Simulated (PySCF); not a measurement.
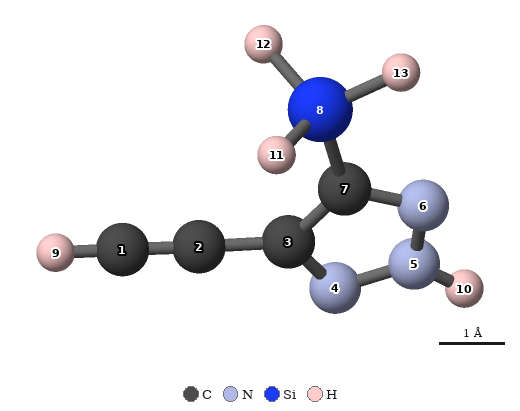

**Figure 1.** The input geometry (ball-and-stick view, seen at a tilt; atoms are numbered from 1 in the order of the input). Bond lengths as drawn: C–C 1.20 to 1.42 Å, C–H 1.05 Å, C–N 1.32 to 1.33 Å, C–Si 1.87 Å, H–N 1.01 Å, H–Si 1.46 to 1.47 Å and N–N 1.31 Å.

Run report: C4H5N3Si, NMR shielding calculation

System: C4H5N3Si.
Method: GIAO PBE0/pcSseg-1 NMR shielding, non-relativistic, gas phase (PySCF 2.14.0).

The geometry comes from this level: GFN2-xTB. It belongs to a series of runs on one base structure; here: H replaced by ethynyl. Figures and captions count atoms from 1; the log counts them from 0 in places.

Log
```
coarse grid: 12256 points
cycle   1  E = -608.4301590816  dE =  1.538e+00  |g| = 5.014e-01  |ddm| = 3.764e+00
cycle   2  E = -608.3655636595  dE =  6.460e-02  |g| = 7.523e-01  |ddm| = 1.153e+00
cycle   3  E = -608.4867627105  dE = -1.212e-01  |g| = 1.285e-01  |ddm| = 6.733e-01
cycle   4  E = -608.4897017813  dE = -2.939e-03  |g| = 5.763e-02  |ddm| = 1.545e-01
cycle   5  E = -608.4903862470  dE = -6.845e-04  |g| = 1.861e-02  |ddm| = 5.556e-02
cycle   6  E = -608.4904532494  dE = -6.700e-05  |g| = 6.424e-03  |ddm| = 1.791e-02
cycle   7  E = -608.4904612581  dE = -8.009e-06  |g| = 2.685e-03  |ddm| = 5.777e-03
final grid: 116600 points
cycle   8  E = -608.5332402914  dE = -1.954e-05  |g| = 7.693e-03  |ddm| = 7.094e-02
cycle   9  E = -608.5332047015  dE =  3.559e-05  |g| = 1.405e-02  |ddm| = 1.827e-02
cycle  10  E = -608.5332540917  dE = -4.939e-05  |g| = 2.237e-03  |ddm| = 1.143e-02
cycle  11  E = -608.5332551582  dE = -1.067e-06  |g| = 5.847e-04  |ddm| = 1.904e-03
cycle  12  E = -608.5332552320  dE = -7.372e-08  |g| = 2.015e-04  |ddm| = 6.762e-04
cycle  13  E = -608.5332552408  dE = -8.878e-09  |g| = 5.356e-05  |ddm| = 1.929e-04
cycle  14  E = -608.5332552414  dE = -5.217e-10  |g| = 1.868e-05  |ddm| = 4.805e-05
```

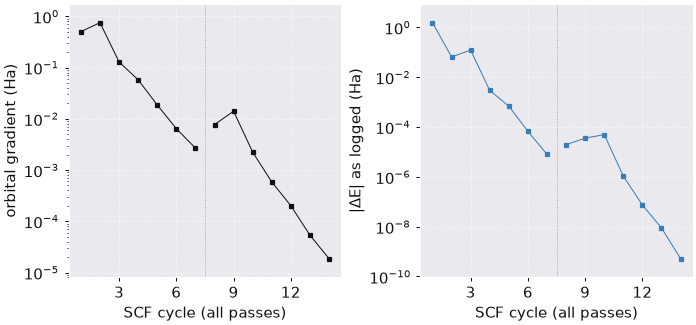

**Figure 2.** Convergence of the self-consistent field: orbital gradient and size of the energy change against the SCF cycle. The dotted line marks the change from a coarse to the final integration grid. The first 7 cycles use a coarse grid, the final grid takes over at cycle 8, and the field converges after 14 cycles in all.

```
converged SCF energy = -608.5332552414

GIAO shielding tensors (ppm)
atom      isotropic    diamagn.    paramagn.     s11        s22        s33       span
  0 C       92.757     260.279    -167.522     24.928     46.207    207.135    182.207
  1 C      107.855     246.852    -138.996     12.619     13.117    297.831    285.212
  2 C       44.657     245.931    -201.274    -37.203     49.121    122.053    159.256
  3 N     -105.904     327.115    -433.019   -369.709   -133.442    185.440    555.149
  4 N       -0.638     327.353    -327.990   -123.294     42.139     79.242    202.536
  5 N     -110.640     325.846    -436.486   -362.426   -141.977    172.483    534.909
  6 C       39.069     252.256    -213.186    -33.509     12.860    137.858    171.367
  7 Si     433.318     879.634    -446.317    413.557    432.061    454.335     40.778
  8 H       28.621      34.055      -5.434     24.319     25.150     36.395     12.076
  9 H       20.614      31.862     -11.248     15.067     22.743     24.033      8.966
 10 H       27.080      28.243      -1.163     23.579     25.929     31.731      8.152
 11 H       27.082      28.242      -1.160     23.584     25.925     31.737      8.153
 12 H       27.152      28.045      -0.893     23.236     25.913     32.306      9.070
```

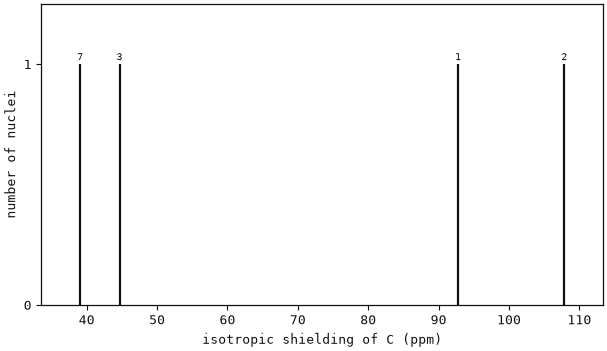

**Figure 3.** Isotropic shieldings of the carbon nuclei in this fixed geometry, labelled by atom number; shielding grows to the right, so chemical shift grows to the left. The least shielded is C7 (39.1 ppm), the most shielded C2 (107.9 ppm).

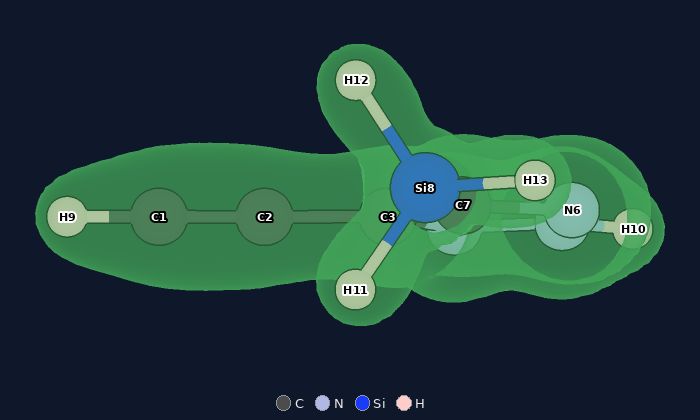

**Figure 4.** Isosurface of the total electron density at 0.5 e/Å³ (green), seen from the side. At this value the surface is in one piece. On the grid the lowest density along these lines, outside the cores, is 2.7 e/Å³ (C–C, 1.20 Å), 2.7 e/Å³ (N–N, 1.31 Å), 2.4 e/Å³ (C–N, 1.32 Å) and 0.78 e/Å³ (C–Si, 1.87 Å).

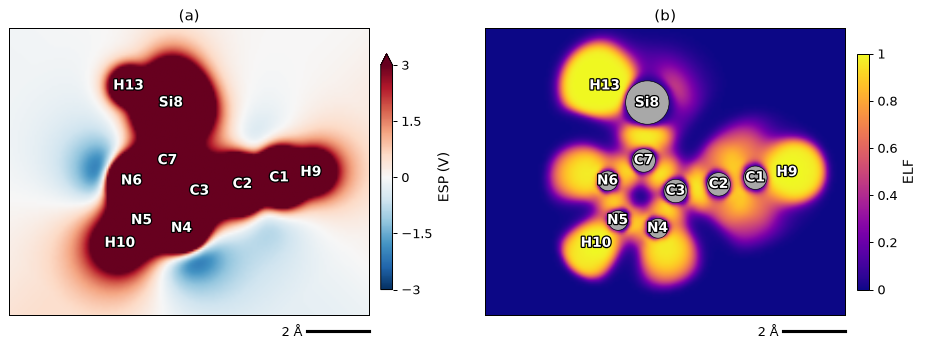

**Figure 5.** (a) molecular electrostatic potential; (b) electron localisation function on the plane of atoms N6, N5 and H10. Grey discs, where drawn, cover atomic cores. Atoms in the plane: C, N, Si and H. C–C (1.20 Å): the ELF peaks at about 0.85 between the atoms (a double or triple bond). N–N (1.31 Å): the ELF peaks at about 0.90 between the atoms (a shared electron pair). C–N (1.32 Å): the ELF peaks at about 0.90 between the atoms, which marks localised, shared-pair bonding.

This output came from the following input.

The input
```
{"job": {"kind": "nmr", "xc": "PBE0", "basis": "pcSseg-1"}, "charge": 0, "multiplicity": 1}
C     -1.659189    -2.382957     0.335294
C     -0.693739    -1.684471     0.190751
C      0.415359    -0.841163     0.020966
N      1.670823    -1.267881    -0.066036
N      2.373759    -0.169097    -0.215074
N      1.679985     0.947580    -0.232004
C      0.416087     0.578377    -0.084694
Si    -1.009827     1.790341    -0.039025
H     -2.495714    -3.002487     0.461754
H      3.378053    -0.185725    -0.309772
H     -1.694768     1.628909     1.246331
H     -1.920462     1.453498    -1.136451
H     -0.464755     3.135562    -0.189767
```

The first line tells a small driver script what to run in PySCF; the rest is the geometry in Å.

Launched with:
```bash
OMP_NUM_THREADS=1 python <driver script> task.json out
```

Summary

```tsv
quantity	value
outcome	converged
total energy	−608.533255 hartree
HOMO	−7.43 eV
LUMO	−0.84 eV
dipole moment	0.32 D
isotropic shielding, C	39.1 to 107.9 ppm
isotropic shielding, N	−110.6 to −0.6 ppm
isotropic shielding, Si	433.3 ppm
isotropic shielding, H	20.6 to 28.6 ppm
hardware	1 CPU thread, shared host
wall time	83 s
peak memory	0.75 GiB
```
